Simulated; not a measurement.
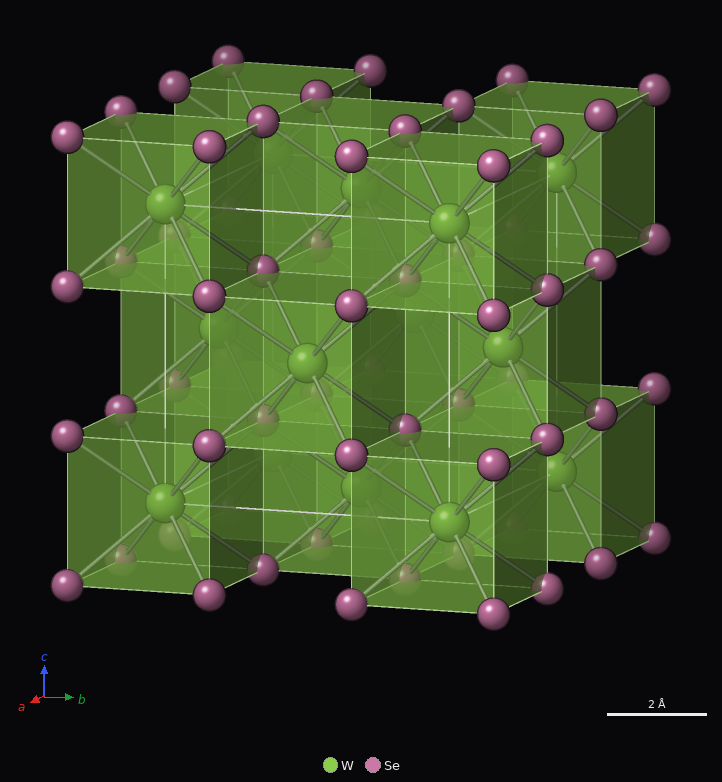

*The structure (polyhedral view of the cell 4 times as large as that of the calculation, set on its symmetry axes, seen slightly off an axis; polyhedra are completed across the faces of the cell). An atom can appear more than once, as a periodic image.*

**Run report: WSe$_{2}$, single-point calculation**

The run: single-point calculation of WSe$_{2}$ (Fm-3m, 3 atoms in the cell). Method and program: DFT, PBEsol, plane waves, PAW, no spin polarisation.

The structure was built on a prototype by a generator. Some settings of this run were made unusual or wrong on purpose. The geometry comes from this level: r2SCAN.

**Input**
```yaml
crystal:
  lattice:
    - [0.0, 3.0924832564, 3.0924832564]
    - [3.0924832564, 0.0, 3.0924832564]
    - [3.0924832564, 3.0924832564, 0.0]
  atoms:
    - { symbol: W, position: [0.0, 0.0, 0.0] }
    - { symbol: Se, position: [0.25, 0.25, 0.25] }
    - { symbol: Se, position: [0.75, 0.75, 0.75] }
kpoints:
  mp_grid: { grid: [6, 6, 6] }
hamiltonian:
  xc: pbesol
scf:
  occupations: { method: fermi_dirac, width: 0.02 }
  n_extra_bands: 4
  max_iter: 50
output:
  forces: true
  stress: true
  eigenvalues: true
basis:
  ecutwfc: 120
```

Hardware: 4 threads of Arm Neoverse N1, 112 GiB of memory available, shared host.

Launch command:
```bash
dft run input.yaml --threads 4 --pin off --max-ram 3686MiB --backend cpu --events-out ev --progress --plain --runs-dir out
```

**Log**
```
Warning: basis.ecutwfc = 120 eV is below the records' recommended 420 eV, and the density's cutoff is lower with it unless basis.ecutrho_ratio is high enough to keep the records' density cutoff: compare with a run at a higher cutoff
scf.n_extra_bands = 4 over 23 filled bands (N_el = 46.0): the run solves 27 bands
Engine: dft, aarch64-unknown-linux-gnu
Pseudopotentials: kind: paw
Pseudopotential: W, paw, valence charge 14, recommended cutoff 420 eV (normal), W.paw
Pseudopotential: Se, paw, valence charge 16, recommended cutoff 420 eV (normal), Se.paw
Functional definition: PBEsol
  exchange = pbesol_x
  correlation = pbesol_c
Crystal: 3 atoms, lattice volume = 59.150 Å³
Basis set: ecut = 120 eV, 169 PW (Γ), exchange–correlation on 32×32×32 points (8 copies of the dense FFT grid, shifted against one another)
Bands: 27, of which v1, the nominal top of the filled ones, is band 23 counted from 1 (22 counted from 0)
Symmetry: 48 space group operations
Space group: Fm-3m (ITA 225), of the structure as read, at distance tolerance 3.9e-5 Å
k-points: 16 of 216
Non-local potential: W, projectors of the file, l = 0: 3, l = 1: 2, l = 2: 2, l = 3: 1
Non-local potential: Se, projectors of the file, l = 0: 2, l = 1: 2, l = 2: 3, l = 3: 1
PAW form: soft (Blöchl's): semilocal exchange-correlation on the pseudo side does not see the compensation charge
PAW frozen core: W, regenerated for the run's functional, and the local potential with it (the file was generated under x = pbe(κ = 0.804, μ = 0.2195149727645171), c = pbe(β = 0.06672455060314922))
PAW frozen core: Se, regenerated for the run's functional, and the local potential with it (the file was generated under x = pbe(κ = 0.804, μ = 0.2195149727645171), c = pbe(β = 0.06672455060314922))
PAW one-centre angular grid: W, 590 points (default); XC on 64 Gauss nodes
PAW one-centre angular grid: Se, 590 points (default); XC on 64 Gauss nodes
Initial density: superposition of atomic densities (neutral atoms: chi_scale 0, normalization atom), corrected by the library's trained network
Initial wavefunctions: pseudopotential atomic-orbital guess
Functional: x = pbesol(κ = 0.804, μ = 0.12345679012345678), c = pbesol(β = 0.046)
SCF iter   1: F=—  HF=-21001.211524 eV  |F-HF|=—  |Δ(HF+E_count)|=         —  Δρ=2.28e-1  dr2=2.46e1  ethr=1.77e-3  ⟨swp⟩=5.4  Hψ=1833  notcnv=0
preconditioner: auto → LDOS  [insulator: Δε(μ)=0.054 eV  Ē_g=9.599 eV  σ=0.020 eV  W_gap=0.58  n_scr=14 (ndim 8)  ℏωp=20.5 eV  f_vac=0.101  D(μ)=6.02/eV (n_scr^D=64)  ε∞_Penn≈5.6  β→1.0]
SCF iter   2: F=—  HF=-20973.510940 eV  |F-HF|=—  |Δ(HF+E_count)|=    2.77e1  Δρ=9.63e-2  dr2=8.20e0  ethr=1.77e-3  ⟨swp⟩=3.5  Hψ=1417  notcnv=0
SCF iter   3: F=—  HF=-20971.295415 eV  |F-HF|=—  |Δ(HF+E_count)|=    2.22e0  Δρ=4.20e-2  dr2=1.05e0  ethr=1.77e-3  ⟨swp⟩=2.6  Hψ=933  notcnv=0
SCF iter   4: F=—  HF=-20971.329174 eV  |F-HF|=—  |Δ(HF+E_count)|=   3.38e-2  Δρ=2.47e-2  dr2=5.22e-1  ethr=1.77e-3  ⟨swp⟩=2.2  Hψ=633  notcnv=0
SCF iter   5: F=—  HF=-20971.353392 eV  |F-HF|=—  |Δ(HF+E_count)|=   2.42e-2  Δρ=5.82e-3  dr2=2.24e-2  ethr=1.13e-3  ⟨swp⟩=2.1  Hψ=606  notcnv=0
SCF iter   6: F=—  HF=-20971.353242 eV  |F-HF|=—  |Δ(HF+E_count)|=   1.51e-4  Δρ=1.75e-3  dr2=2.47e-3  ethr=4.87e-5  ⟨swp⟩=2.0  Hψ=728  notcnv=0
SCF iter   7: F=—  HF=-20971.353295 eV  |F-HF|=—  |Δ(HF+E_count)|=   5.36e-5  Δρ=6.42e-4  dr2=2.59e-4  ethr=5.37e-6  ⟨swp⟩=2.0  Hψ=584  notcnv=0
SCF iter   8: F=—  HF=-20971.353422 eV  |F-HF|=—  |Δ(HF+E_count)|=   1.26e-4  Δρ=1.50e-4  dr2=2.24e-5  ethr=5.63e-7  ⟨swp⟩=2.0  Hψ=563  notcnv=0
SCF iter   9: F=—  HF=-20971.353519 eV  |F-HF|=—  |Δ(HF+E_count)|=   9.75e-5  Δρ=1.80e-5  dr2=2.19e-7  ethr=4.86e-8  ⟨swp⟩=2.0  Hψ=537  notcnv=0
SCF iter  10: F=-20971.353519 eV  HF=-20971.353519 eV  |F-HF|=5.57e-10  |Δ(HF+E_count)|=   3.14e-8  Δρ=3.06e-6  dr2=2.90e-9  ethr=2.17e-10  ⟨swp⟩=4.3  Hψ=1299  notcnv=0
SCF 1 converged in 10 iterations: F = -20971.353519 eV  dr2 = 2.90e-9
  greatest PAW one-centre occupation: 1.124 electrons in one spin orbital (limit 2), on the W atom at site 0 (counted from 0), in its partial waves of l = 1
```

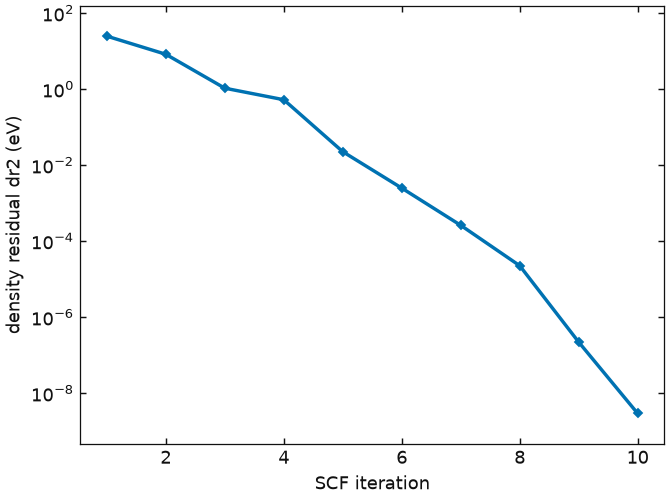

*Convergence of the self-consistent field: density residual dr2 against the SCF iteration.*

The residual falls at every step.

```
SCF converged after 10 iterations
Free energy (F): -20971.353519 eV
Harris-Foulkes:  -20971.353519 eV  (|F-HF|=5.57e-10)
Internal energy: -20971.344163 eV  (E = F + TS)
E sigma→0 (E₀):  -20971.348841 eV
Entropy (-TS):   -0.009356 eV (-3.119 meV/atom)
Fermi energy:    13.373793 eV
--- Per-component energies (eV) ---
  E_band       = -1100.213109
  E_kinetic    = 743.955109
  E_local      = -5007.245525  (includes V_loc(G=0)·N_el)
  E_nonlocal   = -996.408423
  E_hartree    = 2351.953566
  E_xc         = -481.965361
  E_vxc        = -450.804532  (∫ρ·V_xc dr)
  E_paw        = -12319.651613  (= ΣΔE_a)
  E_vpaw       = -94.038048  (= ΣTr[D̂ρ^β])
  E_aug_tail   = 0.420971  (compensation charges beyond the density's cutoff)
  E_ewald      = -5264.641580
  E_core_change = 2.238693  (= ΣΔE_core)
  E_smearing   = -0.009356  (= −TS)
  E_closure    = -0.000000  (closes the sum)
  Σ components = -20971.353519   (vs F -20971.353519, Δ=0.00e0)
--- Forces (eV/Å), atoms counted from 1 ---
  atom   1  W     -0.00000000     0.00000000     0.00000000
  atom   2  Se     0.00000000     0.00000000    -0.00000000
  atom   3  Se    -0.00000000    -0.00000000     0.00000000
  max |Σ_I F_I| component: 5.20e-18 eV/Å
--- Stress (GPa, compression-positive) ---
      -29.944649       0.000000      -0.000000
        0.000000     -29.944649      -0.000000
        0.000000       0.000000     -29.944649
  P = ⅓ Tr σ = -29.9446 GPa (-299.446 kbar)
--- Band table (eV; the first three rows and the last of 16) ---
  k-point 0: bands = ["-71.6673", "-47.1749", "-47.1749", "-45.4944", "-45.4944", "-45.4944", "-45.1302", "-45.1302", "-45.1302", "-44.8847", "-44.8847", "-27.3910", "-27.3910", "-27.3910", "-3.0990", "0.4932", "7.4835", "7.4835", "7.4835", "12.6321", "12.6321", "12.7148", "12.7148", "12.7148", "15.8887", "18.7549", "18.7549"]
  k-point 1: bands = ["-71.6799", "-47.1700", "-47.1700", "-46.1565", "-46.1565", "-45.7938", "-45.5787", "-45.4865", "-45.4865", "-44.9326", "-44.9326", "-27.6046", "-27.4081", "-27.4081", "-2.8517", "0.1520", "7.6664", "7.6664", "8.1089", "11.1603", "11.4504", "11.4504", "13.6303", "13.6303", "16.7014", "17.2412", "18.0386"]
  k-point 2: bands = ["-71.6186", "-47.2850", "-46.5025", "-46.5025", "-46.0423", "-45.7327", "-45.7327", "-45.3993", "-45.3993", "-44.8798", "-44.8798", "-27.8707", "-26.9062", "-26.9062", "-2.2147", "-0.5353", "8.1370", "8.1370", "8.9787", "9.6125", "10.8252", "10.8252", "13.8608", "13.8608", "14.9661", "18.2340", "18.2340"]
  k-point 15: bands = ["-71.7166", "-47.5921", "-47.4452", "-47.4061", "-47.1775", "-46.7923", "-46.6848", "-46.6444", "-46.0120", "-45.9846", "-44.4596", "-27.9104", "-27.8813", "-27.5373", "-1.2967", "-1.0077", "5.9037", "7.7074", "9.0546", "10.0606", "10.6420", "12.8076", "13.4293", "13.6808", "15.3371", "16.1745", "17.4219"]
```

**Outcome**

- outcome: converged
- space group (tolerance 0.01 Å): Fm-3m (225)
- electrons treated: 46
- free energy: −20971.3535 eV
- Fermi energy: 13.374 eV
- band gap: none (metallic)
- pressure: −29.94 GPa
- largest force (length of the vector): under 0.001 eV/Å
- wall time: 0.67 s (CPU time 1.5 s)
- peak memory: 0.27 GiB

**What went wrong**

Some settings of this run were drawn to be unusual or wrong. It converged; results that depend on the unusual settings are not reference values. Warnings of the run: the cutoff is below the recommended one.
